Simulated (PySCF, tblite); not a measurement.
# C3H5F: bond homolysis, EPR parameters, part 2 of 4

tblite 0.8.0 and PySCF 2.14.0. Atoms count from 0. Earlier steps stand in the parts before.

## 9. Optimising the geometry at PBE0-D3(BJ)/def2-SVP

This step treats C₃H₅ radical, labelled `C=[C]C` (the label fixes atoms and charge, not where charge and spin sit).

Job settings and geometry (Å):

```
{"job": {"xc": "PBE0", "basis": "def2-SVP", "d3": "d3bj", "grid": 1, "kind": "geom"}, "charge": 0, "multiplicity": 2}
C      1.293894    -0.148751     0.622704
C      0.253650     0.222861    -0.049484
C     -1.114689    -0.157412    -0.365862
H      1.333645    -1.055764     1.233640
H      2.210787     0.422630     0.628491
H     -1.806053     0.616662    -0.031687
H     -1.396178    -1.101925     0.117768
H     -1.231114    -0.276039    -1.443531
```

What it wrote:

```text
step   0  E = -116.99570983  max force = 0.015901
step   1  E = -116.99698599  max force = 0.001817
step   2  E = -116.99699888  max force = 0.000203
optimisation converged
```

It took 5 s on 1 thread of Arm Neoverse V1, shared host.

The steps of the relaxation:

| step | energy from step 0 (eV) | largest force component (eV/Å) |
| --- | --- | --- |
| 0 | 0.0000 | 0.8177 |
| 1 | -0.0347 | 0.0934 |
| 2 | -0.0351 | 0.0104 |

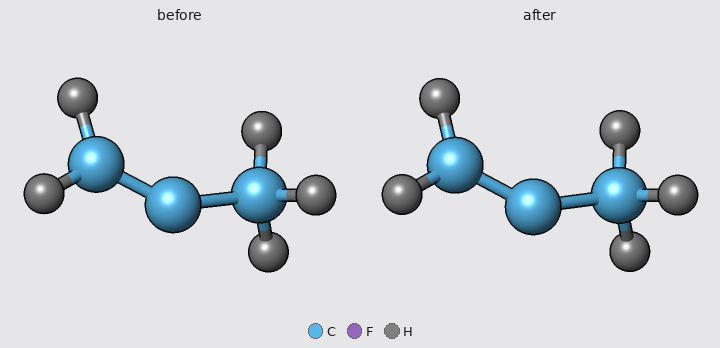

Before and after, at one scale.

Close pairs (by a distance rule), those that changed most:

| bond | before (Å) | after (Å) | change (Å) |
| --- | --- | --- | --- |
| C0–C1 | 1.293 | 1.314 | +0.021 |
| C0–H4 | 1.080 | 1.096 | +0.016 |
| C2–H5 | 1.090 | 1.102 | +0.012 |
| C2–H7 | 1.090 | 1.102 | +0.012 |
| C2–H6 | 1.098 | 1.108 | +0.010 |
| C0–H3 | 1.094 | 1.103 | +0.009 |
| C1–C2 | 1.455 | 1.463 | +0.008 |

The next job starts from the end point, and lists it.

| at the end point | value |
| --- | --- |
| point group (found at 0.08 Å tolerance) | Cs |
| rotational constants (GHz, main isotopes) | 75.175, 8.611, 8.119 |
| dipole moment (D) | 0.93 |
| ⟨S²⟩ | 0.764 |

## 10. Harmonic vibrations (C₃H₅ radical): PBE0-D3(BJ)/def2-SVP

Job settings and geometry (Å):

```
{"job": {"xc": "PBE0", "basis": "def2-SVP", "d3": "d3bj", "grid": 2, "kind": "hessian"}, "charge": 0, "multiplicity": 2}
C      1.311725    -0.137415     0.624911
C      0.259440     0.249450    -0.060239
C     -1.112235    -0.158107    -0.364191
H      1.300922    -1.066028     1.220395
H      2.244143     0.438598     0.637858
H     -1.837451     0.604433    -0.036556
H     -1.370657    -1.110081     0.139383
H     -1.256427    -0.299774    -1.447629
```

What it wrote:

```text
coarse grid: 6360 points
cycle   1  E = -116.9538810390  dE =  1.153e-01  |g| = 1.916e-01  |ddm| = 1.985e+00
cycle   2  E = -116.9598544086  dE = -5.973e-03  |g| = 1.822e-01  |ddm| = 3.939e-01
cycle   3  E = -116.9776862376  dE = -1.783e-02  |g| = 3.521e-02  |ddm| = 2.052e-01
cycle   4  E = -116.9781821897  dE = -4.960e-04  |g| = 2.496e-02  |ddm| = 6.180e-02
cycle   5  E = -116.9786180240  dE = -4.358e-04  |g| = 4.079e-03  |ddm| = 2.731e-02
cycle   6  E = -116.9786697415  dE = -5.172e-05  |g| = 2.447e-03  |ddm| = 1.166e-02
cycle   7  E = -116.9786987186  dE = -2.898e-05  |g| = 1.321e-03  |ddm| = 1.177e-02
cycle   8  E = -116.9787054512  dE = -6.733e-06  |g| = 6.326e-04  |ddm| = 6.349e-03
final grid: 60488 points
cycle   9  E = -116.9969929618  dE = -1.082e-05  |g| = 3.524e-03  |ddm| = 1.083e-02
cycle  10  E = -116.9969933032  dE = -3.413e-07  |g| = 3.533e-03  |ddm| = 6.756e-03
cycle  11  E = -116.9969999368  dE = -6.634e-06  |g| = 1.835e-04  |ddm| = 3.345e-03
cycle  12  E = -116.9969999927  dE = -5.588e-08  |g| = 1.316e-04  |ddm| = 3.799e-04
cycle  13  E = -116.9970000384  dE = -4.578e-08  |g| = 7.594e-05  |ddm| = 3.951e-04
cycle  14  E = -116.9970000541  dE = -1.564e-08  |g| = 5.607e-05  |ddm| = 2.616e-04
cycle  15  E = -116.9970000606  dE = -6.552e-09  |g| = 1.215e-05  |ddm| = 2.000e-04
cycle  16  E = -116.9970000611  dE = -4.819e-10  |g| = 3.171e-06  |ddm| = 6.151e-05
cycle  17  E = -116.9970000611  dE = -2.197e-11  |g| = 7.783e-07  |ddm| = 1.338e-05
converged SCF energy = -116.9970000611

mode    cm-1
  1     183.5
  2     311.0
  3     485.2
  4     881.5
  5     891.7
  6     947.7
  7    1030.8
  8    1089.3
  9    1360.9
 10    1394.5
 11    1424.9
 12    1437.0
 13    1791.7
 14    3005.7
 15    3071.3
 16    3104.7
 17    3134.5
 18    3195.9
ZPE 171.914  H(298)-E 185.709  G(298)-E 104.514 kJ/mol  S 272.33 J/(mol K)
```

Wall time 57 s (1 thread of Arm Neoverse V1, shared host); peak memory 1.1 GiB.

Zero-point energy 171.91 kJ/mol (xTB gave 166.65).

## 11. Single point (C3H5 radical): M06-2X/def2-TZVP

Geometry: PBE0-D3(BJ)/def2-SVP.

Settings changed since step 10:

```diff
@@ -1,2 +1,2 @@
-{"job": {"xc": "PBE0", "basis": "def2-SVP", "d3": "d3bj", "grid": 2, "kind": "hessian"}, "charge": 0, "multiplicity": 2}
+{"job": {"kind": "sp", "xc": "M06-2X", "basis": "def2-TZVP", "grid": 3}, "charge": 0, "multiplicity": 2}
 C      1.311725    -0.137415     0.624911
```

What it wrote:

```text
coarse grid: 27904 points
cycle   1  E = -117.1822962594  dE =  2.400e-01  |g| = 1.719e-01  |ddm| = 1.420e+00
cycle   2  E = -117.1963997502  dE = -1.410e-02  |g| = 1.143e-01  |ddm| = 2.483e-01
cycle   3  E = -117.2031445617  dE = -6.745e-03  |g| = 3.754e-02  |ddm| = 1.193e-01
cycle   4  E = -117.2041241387  dE = -9.796e-04  |g| = 2.074e-02  |ddm| = 5.753e-02
cycle   5  E = -117.2044715594  dE = -3.474e-04  |g| = 6.665e-03  |ddm| = 2.000e-02
cycle   6  E = -117.2045727321  dE = -1.012e-04  |g| = 2.309e-03  |ddm| = 1.838e-02
cycle   7  E = -117.2045906319  dE = -1.790e-05  |g| = 1.049e-03  |ddm| = 7.332e-03
cycle   8  E = -117.2045943498  dE = -3.718e-06  |g| = 5.501e-04  |ddm| = 3.244e-03
final grid: 91400 points
cycle   9  E = -117.2050896159  dE = -4.813e-06  |g| = 9.608e-04  |ddm| = 9.271e-03
cycle  10  E = -117.2050900044  dE = -3.884e-07  |g| = 8.014e-04  |ddm| = 1.263e-03
cycle  11  E = -117.2050903348  dE = -3.304e-07  |g| = 1.521e-04  |ddm| = 4.937e-04
cycle  12  E = -117.2050904172  dE = -8.247e-08  |g| = 6.988e-05  |ddm| = 4.639e-04
cycle  13  E = -117.2050904358  dE = -1.855e-08  |g| = 4.726e-05  |ddm| = 2.473e-04
cycle  14  E = -117.2050904394  dE = -3.613e-09  |g| = 1.498e-05  |ddm| = 1.084e-04
converged SCF energy = -117.2050904394
```

It took 12 s on 1 thread of Arm Neoverse V1, shared host; peak memory 0.59 GiB.

## 12. Optimising the geometry with GFN2-xTB

This step treats C₂H₂F radical, labelled `C=[C]F` (the label fixes atoms and charge, not where charge and spin sit).

Job settings and geometry (Å):

```
{"job": {"kind": "relax", "xc": "GFN2-xTB", "basis": "xTB"}, "charge": 0, "multiplicity": 2}
C      1.286800    -0.147400     0.606900
C      0.283300     0.378300    -0.155700
F      0.520900     1.497800    -0.809400
H      1.111300    -1.053000     1.143400
H      2.233300     0.357400     0.689400
```

What it wrote:

```text
step      E/eV     max force
  0    -268.98884    4.090
  1    -269.09125    3.396
  2    -269.16341    0.773
  3    -269.17847    0.533
  4    -269.19739    0.411
  5    -269.20137    0.383
  6    -269.20908    0.277
  7    -269.21364    0.339
  8    -269.21988    0.298
  9    -269.22346    0.157
 10    -269.22477    0.072
 11    -269.22498    0.054
 12    -269.22515    0.055
 13    -269.22528    0.039
 14    -269.22533    0.015
 15    -269.22533    0.004
```

Relaxation path:

| step | energy from step 0 (eV) | largest force (eV/Å) |
| --- | --- | --- |
| 0 | 0.0000 | 4.0904 |
| 1 | -0.1024 | 3.3959 |
| 2 | -0.1746 | 0.7731 |
| 3 | -0.1896 | 0.5331 |
| 4 | -0.2086 | 0.4106 |
| 5 | -0.2125 | 0.3829 |
| 6 | -0.2202 | 0.2771 |
| 7 | -0.2248 | 0.3390 |
| 8 | -0.2310 | 0.2978 |
| 9 | -0.2346 | 0.1571 |
| 10 | -0.2359 | 0.0717 |
| 11 | -0.2361 | 0.0535 |
| 12 | -0.2363 | 0.0545 |
| 13 | -0.2364 | 0.0392 |
| 14 | -0.2365 | 0.0154 |
| 15 | -0.2365 | 0.0041 |

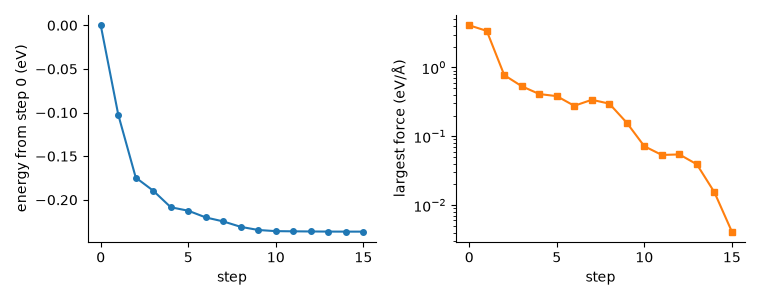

Energy and largest force along the relaxation.

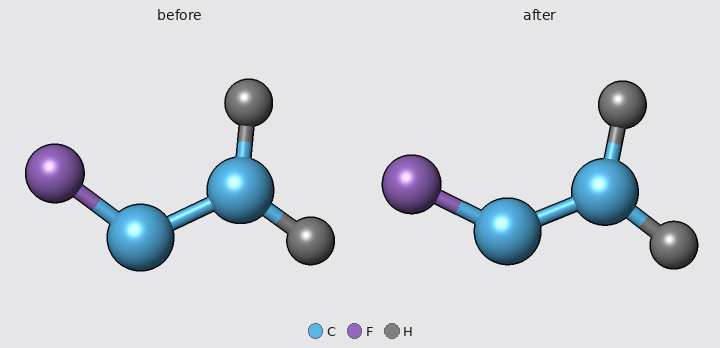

The geometry before (left) and after (right).

Close pairs (by a distance rule), those that changed most:

| bond | before (Å) | after (Å) | change (Å) |
| --- | --- | --- | --- |
| C0–C1 | 1.366 | 1.296 | -0.069 |
| C0–H4 | 1.076 | 1.090 | +0.014 |
| C0–H3 | 1.067 | 1.075 | +0.007 |
| C1–F2 | 1.318 | 1.319 | +0.001 |

The final coordinates are the input of the step that follows.

## 13. Vibrational analysis with GFN2-xTB

Job settings and geometry (Å):

```
{"job": {"kind": "ir", "xc": "GFN2-xTB", "basis": "xTB"}, "charge": 0, "multiplicity": 2}
C      1.290161    -0.133597     0.607796
C      0.387301     0.414555    -0.143494
F      0.390287     1.514082    -0.872378
H      1.083600    -1.050114     1.129239
H      2.284177     0.288136     0.753353
```

What it wrote:

```text
mode    cm-1     km/mol
  1     377.6      1.09
  2     546.7     10.44
  3     838.8     36.84
  4     921.6     24.52
  5    1120.5    125.31
  6    1337.9      0.66
  7    1778.1    189.05
  8    2906.4      4.07
  9    3132.0      0.93
ZPE 77.516  H(298)-E 89.205  G(298)-E 12.361 kJ/mol  S 257.74 J/(mol K)
```

Which atoms move in the most intense modes:

| cm⁻¹ | km/mol | atoms |
| --- | --- | --- |
| 378 | 1.1 | C1 35 %, F2 24 %, H4 20 %, C0 12 % |
| 547 | 10.4 | H4 37 %, C1 27 %, H3 23 % |
| 839 | 36.8 | H3 59 %, H4 20 %, C0 20 % |
| 922 | 24.5 | H3 33 %, C0 27 %, H4 21 %, F2 18 % |
| 1120 | 125.3 | C1 44 %, F2 29 %, H4 14 %, C0 13 % |
| 1778 | 189.1 | C1 58 %, C0 38 % |
| 2906 | 4.1 | H4 93 % |
| 3132 | 0.9 | H3 92 % |

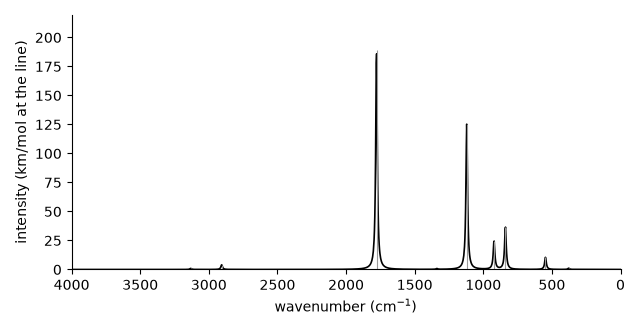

The infrared spectrum from these modes, unscaled. Lines are broadened to a width of 14 cm⁻¹ (Lorentzian).

## 14. Geometry optimisation at PBE0-D3(BJ)/def2-SVP

This step treats C₂H₂F radical, labelled `C=[C]F` (the label fixes atoms and charge, not where charge and spin sit).

Job settings and geometry (Å):

```
{"job": {"xc": "PBE0", "basis": "def2-SVP", "d3": "d3bj", "grid": 1, "kind": "geom"}, "charge": 0, "multiplicity": 2}
C      1.290161    -0.133597     0.607796
C      0.387301     0.414555    -0.143494
F      0.390287     1.514082    -0.872378
H      1.083600    -1.050114     1.129239
H      2.284177     0.288136     0.753353
```

What it wrote:

```text
step   0  E = -176.81451243  max force = 0.024856
step   1  E = -176.81241264  max force = 0.013473
step   2  E = -176.81509905  max force = 0.007251
step   3  E = -176.81587398  max force = 0.001304
step   4  E = -176.81588565  max force = 0.001039
step   5  E = -176.81590288  max force = 0.000153
step   6  E = -176.81590278  max force = 0.000130
optimisation converged
```

Wall time 6.7 s (1 thread of Arm Neoverse V1, shared host).

Along the way: (the energy doesn't fall at every step)

| step | energy from step 0 (eV) | largest force component (eV/Å) |
| --- | --- | --- |
| 0 | 0.0000 | 1.2781 |
| 1 | 0.0571 | 0.6928 |
| 2 | -0.0160 | 0.3729 |
| 3 | -0.0370 | 0.0671 |
| 4 | -0.0374 | 0.0534 |
| 5 | -0.0378 | 0.0079 |
| 6 | -0.0378 | 0.0067 |

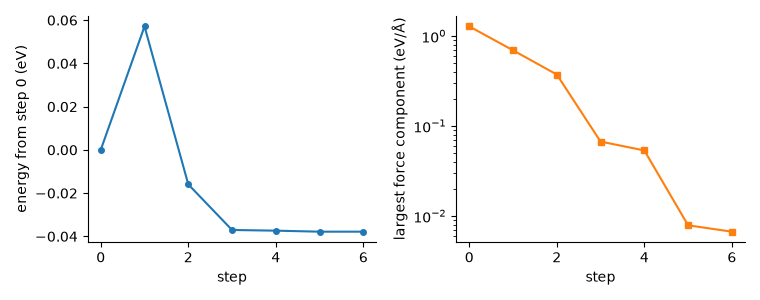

Energy and largest force along the relaxation.

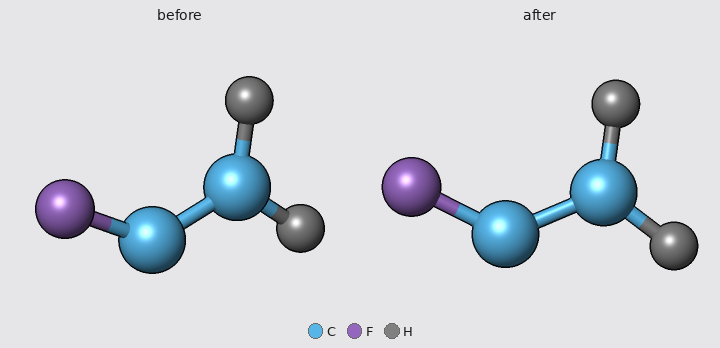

The geometry before (left) and after (right).

Distances of close pairs at the start and the end, largest changes first:

| bond | before (Å) | after (Å) | change (Å) |
| --- | --- | --- | --- |
| C0–C1 | 1.296 | 1.318 | +0.022 |
| C1–F2 | 1.319 | 1.298 | -0.021 |
| C0–H3 | 1.075 | 1.090 | +0.016 |
| C0–H4 | 1.090 | 1.097 | +0.007 |

The final coordinates are the input of the step that follows.

| at the end point | value |
| --- | --- |
| point group (found at 0.08 Å tolerance) | Cs |
| rotational constants (GHz, main isotopes) | 116.2, 10.246, 9.416 |
| dipole moment (D) | 0.87 |
| ⟨S²⟩ | 0.765 |

## 15. Harmonic vibrations (C₂H₂F radical): PBE0-D3(BJ)/def2-SVP

Job settings and geometry (Å):

```
{"job": {"xc": "PBE0", "basis": "def2-SVP", "d3": "d3bj", "grid": 2, "kind": "hessian"}, "charge": 0, "multiplicity": 2}
C      1.193857    -0.033910     0.737272
C      0.463121     0.377144    -0.279543
F      0.778082     1.101438    -1.310027
H      0.744894    -0.645022     1.520913
H      2.255448     0.233352     0.807728
```

What it wrote:

```text
coarse grid: 4504 points
cycle   1  E = -176.7492324614  dE =  3.076e-01  |g| = 3.104e-01  |ddm| = 1.759e+00
cycle   2  E = -176.7094444455  dE =  3.979e-02  |g| = 4.326e-01  |ddm| = 5.669e-01
cycle   3  E = -176.7898331392  dE = -8.039e-02  |g| = 4.666e-02  |ddm| = 3.457e-01
cycle   4  E = -176.7910901321  dE = -1.257e-03  |g| = 2.087e-02  |ddm| = 8.112e-02
cycle   5  E = -176.7913312842  dE = -2.412e-04  |g| = 9.479e-03  |ddm| = 2.662e-02
cycle   6  E = -176.7914119206  dE = -8.064e-05  |g| = 3.988e-03  |ddm| = 1.392e-02
cycle   7  E = -176.7914459219  dE = -3.400e-05  |g| = 1.978e-03  |ddm| = 9.133e-03
cycle   8  E = -176.7914677542  dE = -2.183e-05  |g| = 5.882e-04  |ddm| = 1.222e-02
cycle   9  E = -176.7914695208  dE = -1.767e-06  |g| = 1.431e-04  |ddm| = 3.904e-03
final grid: 44768 points
cycle  10  E = -176.8159071849  dE = -8.694e-06  |g| = 2.691e-03  |ddm| = 6.545e-03
cycle  11  E = -176.8159047481  dE =  2.437e-06  |g| = 3.729e-03  |ddm| = 4.874e-03
cycle  12  E = -176.8159106217  dE = -5.874e-06  |g| = 5.129e-04  |ddm| = 3.165e-03
cycle  13  E = -176.8159107433  dE = -1.216e-07  |g| = 6.244e-05  |ddm| = 6.386e-04
cycle  14  E = -176.8159107446  dE = -1.309e-09  |g| = 5.568e-05  |ddm| = 9.266e-05
cycle  15  E = -176.8159107461  dE = -1.524e-09  |g| = 8.335e-06  |ddm| = 5.375e-05
cycle  16  E = -176.8159107462  dE = -7.040e-11  |g| = 1.549e-06  |ddm| = 1.688e-05
converged SCF energy = -176.8159107462

mode    cm-1
  1     449.4
  2     639.4
  3     824.7
  4     942.3
  5    1190.3
  6    1371.8
  7    1768.5
  8    3149.1
  9    3284.5
ZPE 81.466  H(298)-E 92.822  G(298)-E 16.491 kJ/mol  S 256.02 J/(mol K)
```

Wall time 20 s (1 thread of Arm Neoverse V1, shared host); peak memory 0.76 GiB.

Zero-point energy 81.47 kJ/mol (xTB gave 77.52).

## 16. Single point (C2H2F radical): M06-2X/def2-TZVP

Geometry: PBE0-D3(BJ)/def2-SVP.

Job settings and geometry (Å):

```
{"job": {"kind": "sp", "xc": "M06-2X", "basis": "def2-TZVP", "grid": 3}, "charge": 0, "multiplicity": 2}
C      1.193857    -0.033910     0.737272
C      0.463121     0.377144    -0.279543
F      0.778082     1.101438    -1.310027
H      0.744894    -0.645022     1.520913
H      2.255448     0.233352     0.807728
```

What it wrote:

```text
coarse grid: 20608 points
cycle   1  E = -177.0975749844  dE =  3.837e-01  |g| = 3.043e-01  |ddm| = 1.345e+00
cycle   2  E = -177.0960408041  dE =  1.534e-03  |g| = 3.360e-01  |ddm| = 4.244e-01
cycle   3  E = -177.1386653159  dE = -4.262e-02  |g| = 3.737e-02  |ddm| = 1.791e-01
cycle   4  E = -177.1398295988  dE = -1.164e-03  |g| = 1.339e-02  |ddm| = 5.513e-02
cycle   5  E = -177.1401051198  dE = -2.755e-04  |g| = 8.680e-03  |ddm| = 2.428e-02
cycle   6  E = -177.1401797533  dE = -7.463e-05  |g| = 4.143e-03  |ddm| = 1.171e-02
cycle   7  E = -177.1402145027  dE = -3.475e-05  |g| = 1.384e-03  |ddm| = 9.369e-03
cycle   8  E = -177.1402208107  dE = -6.308e-06  |g| = 6.841e-04  |ddm| = 3.718e-03
final grid: 62120 points
cycle   9  E = -177.1406326052  dE = -4.984e-06  |g| = 1.025e-03  |ddm| = 9.314e-03
cycle  10  E = -177.1406332108  dE = -6.056e-07  |g| = 8.753e-04  |ddm| = 1.285e-03
cycle  11  E = -177.1406335511  dE = -3.403e-07  |g| = 2.701e-04  |ddm| = 5.237e-04
cycle  12  E = -177.1406337314  dE = -1.803e-07  |g| = 1.704e-04  |ddm| = 5.549e-04
cycle  13  E = -177.1406338098  dE = -7.840e-08  |g| = 6.098e-05  |ddm| = 4.112e-04
cycle  14  E = -177.1406338283  dE = -1.843e-08  |g| = 1.376e-05  |ddm| = 2.954e-04
cycle  15  E = -177.1406338285  dE = -2.647e-10  |g| = 1.058e-05  |ddm| = 3.113e-05
converged SCF energy = -177.1406338285
```

Run time: 8.3 s. Hardware: 1 thread of Arm Neoverse V1, shared host.

## 17. Relaxing the molecule with GFN2-xTB

This step treats C₃H₄F radical, labelled `[CH]=C(C)F` (the label fixes atoms and charge, not where charge and spin sit).

Job settings and geometry (Å):

```
{"job": {"kind": "relax", "xc": "GFN2-xTB", "basis": "xTB"}, "charge": 0, "multiplicity": 2}
C      1.286800    -0.147400     0.606900
C      0.283300     0.378300    -0.155700
C     -1.060300    -0.167200    -0.339600
F      0.500900     1.520000    -0.833200
H      2.233300     0.357400     0.689400
H     -1.837100     0.569800    -0.006400
H     -1.225500    -1.097300     0.185500
H     -1.247800    -0.318200    -1.411300
```

What it wrote:

```text
step      E/eV     max force
  0    -355.08798    3.957
  1    -355.21585    3.459
  2    -355.29233    0.797
  3    -355.30467    0.497
  4    -355.32199    0.280
  5    -355.32711    0.328
  6    -355.33961    0.348
  7    -355.34752    0.260
  8    -355.35520    0.236
  9    -355.35991    0.204
 10    -355.36293    0.173
 11    -355.36472    0.178
 12    -355.36661    0.181
 13    -355.36884    0.143
 14    -355.37063    0.124
 15    -355.37143    0.086
 16    -355.37183    0.061
 17    -355.37224    0.063
 18    -355.37272    0.076
 19    -355.37313    0.063
 20    -355.37337    0.042
 21    -355.37346    0.022
 22    -355.37349    0.015
 23    -355.37351    0.011
 24    -355.37352    0.008
```

Along the way:

| step | energy from step 0 (eV) | largest force (eV/Å) |
| --- | --- | --- |
| 0 | 0.0000 | 3.9570 |
| 1 | -0.1279 | 3.4588 |
| 2 | -0.2043 | 0.7969 |
| 3 | -0.2167 | 0.4970 |
| 4 | -0.2340 | 0.2801 |
| 5 | -0.2391 | 0.3281 |
| 6 | -0.2516 | 0.3478 |
| 7 | -0.2595 | 0.2601 |
| 8 | -0.2672 | 0.2365 |
| 9 | -0.2719 | 0.2044 |
| 10 | -0.2749 | 0.1733 |
| 11 | -0.2767 | 0.1782 |
| 12 | -0.2786 | 0.1805 |
| 13 | -0.2809 | 0.1426 |
| 14 | -0.2826 | 0.1241 |
| 15 | -0.2834 | 0.0862 |
| 16 | -0.2838 | 0.0605 |
| 17 | -0.2843 | 0.0634 |
| 18 | -0.2847 | 0.0756 |
| 19 | -0.2851 | 0.0629 |
| 20 | -0.2854 | 0.0421 |
| 21 | -0.2855 | 0.0218 |
| 22 | -0.2855 | 0.0149 |
| 23 | -0.2855 | 0.0110 |
| 24 | -0.2855 | 0.0084 |

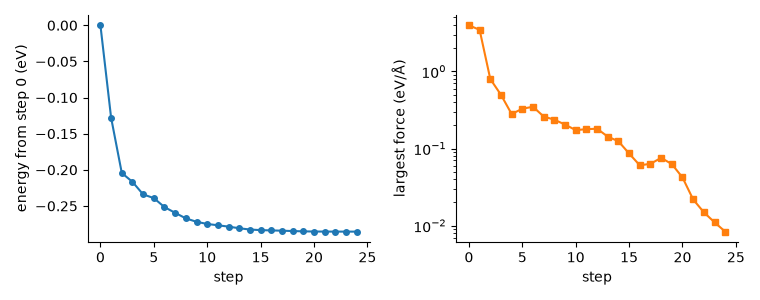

Energy and largest force along the relaxation.

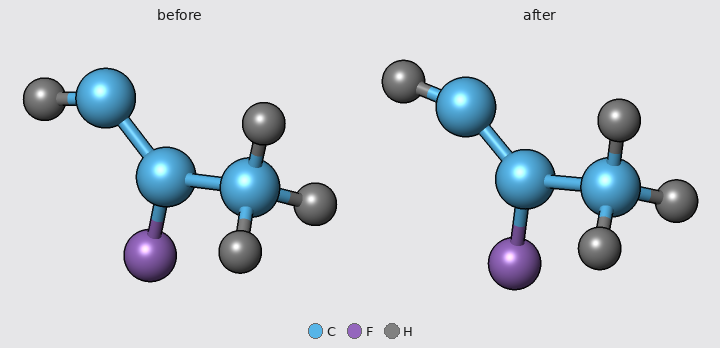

The geometry before (left) and after (right).

Distances of close pairs at the start and the end, largest changes first:

| bond | before (Å) | after (Å) | change (Å) |
| --- | --- | --- | --- |
| C0–C1 | 1.366 | 1.290 | -0.076 |
| C1–F3 | 1.345 | 1.390 | +0.044 |
| C2–H5 | 1.121 | 1.089 | -0.032 |
| C1–C2 | 1.462 | 1.491 | +0.030 |
| C0–H4 | 1.076 | 1.060 | -0.016 |
| C2–H7 | 1.098 | 1.089 | -0.009 |
| C2–H6 | 1.081 | 1.085 | +0.004 |

The next job starts from the end point, and lists it.

[end of part 2 of 4]
